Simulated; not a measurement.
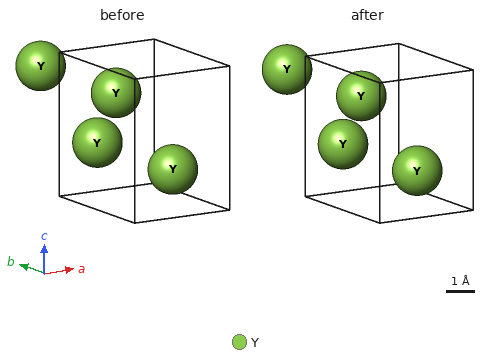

The structure of solid Y (built on the hcp type) before (left) and after (right) a relaxation, at one scale.

Style: spheres-only. Shown: the cell of the calculation, repeated 1 × 2 × 1 with one cell outlined, from a free direction.

All numbers below come from DFT PBEsol, scalar-relativistic, plane waves, PAW.

Input file:
```yaml
crystal:
  lattice:
    - [3.65, 0.0, 0.0]
    - [-1.825, 3.1609927238, 0.0]
    - [0.0, 0.0, 5.73415]
  atoms:
    - { symbol: "Y", position: [0.3333333333, 0.6666666667, 0.75] }
    - { symbol: "Y", position: [0.6666666667, 0.3333333333, 0.25] }
basis:
  ecutwfc: 420
  ecutrho_ratio: 4
kpoints:
  mp_grid: { grid: [14, 14, 8] }
hamiltonian:
  xc: pbesol
scf:
  occupations: { method: gaussian, width: 0.05 }
output:
  forces: true
  stress: true
  eigenvalues: true
relax:
  f_tol: 0.01
  max_steps: 60
  cell: { stress_tol: 0.15 }
```

Summarise the run.

Answer. The atoms keep their places relative to the cell (all moves are under 0.005 Å). The volume changes by −5.5 %, with a = b 3.650 → 3.596 Å (−1.5 %), c 5.734 → 5.585 Å (−2.6 %). Near-neighbour distances that change, for instance: Y1–Y2 3.558 → 3.480 Å, Y1–Y1 3.650 → 3.596 Å. The space group stays P6_3/mmc (No. 194). The energy falls by 26.9 meV per cell of the calculation in 1 accepted move (2 points after the start). All forces vanish by symmetry, so only the cell relaxes. Pressure: −2.18 GPa at the start and 0.03 GPa at the end. At 1 point the geometry stayed and the basis and grid were re-selected for the new cell (energy shift of 0.1 meV per cell of the calculation at most each time). The run took of the order of 30 core-seconds on a shared host.
